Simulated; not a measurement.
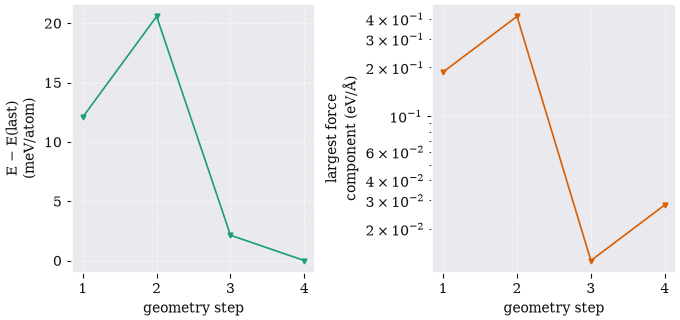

Simulated data, not a measurement (program: the program).

History of a geometry optimisation. The volume is held, while cell shape and atoms may move. A closing SCF on a freshly chosen basis isn't drawn.

```
crystal:
  lattice:
    - [2.1177090325, 1.2226598801, 5.6636092454]
    - [-2.1177090325, 1.2226598801, 5.6636092454]
    - [0.0, -2.4453197599, 5.6636092455]
  atoms:
    - { symbol: Ra, position: [0.0, 0.0, 0.0] }
    - { symbol: F, position: [0.2771305614, 0.2771305614, 0.2771305614] }
    - { symbol: F, position: [0.7228694386, 0.7228694386, 0.7228694386] }
basis:
  ecutwfc: 600
  ecutrho_ratio: 5
kpoints:
  mp_grid: { grid: [6, 6, 6] }
hamiltonian:
  xc: pbesol
scf:
  occupations: { method: gaussian, width: 0.05 }
output:
  forces: true
  stress: true
  eigenvalues: true
relax:
  f_tol: 0.04
  max_steps: 40
  cell: { stress_tol: 0.4, fix: [volume] }
```

Q: How did the optimisation end?

A: The optimisation met its thresholds at geometry 4, counting the start as the first. The energy fell by about 12 meV/atom from the first step to the last. Step 2 went uphill and was rejected by the line search. The largest force component goes from about 0.19 eV/Å at the start to 0.028 eV/Å at the end, with a peak of 0.41 eV/Å at step 2. The cell changes shape at fixed volume (not drawn): a, b and c change by −3 %, −3 % and −3 %.

Run time: the PBEsol fixed-volume relaxation behind this (3 atoms in its input) took 12 s (wall time) on 4 threads (processor not recorded). The program was a development build.
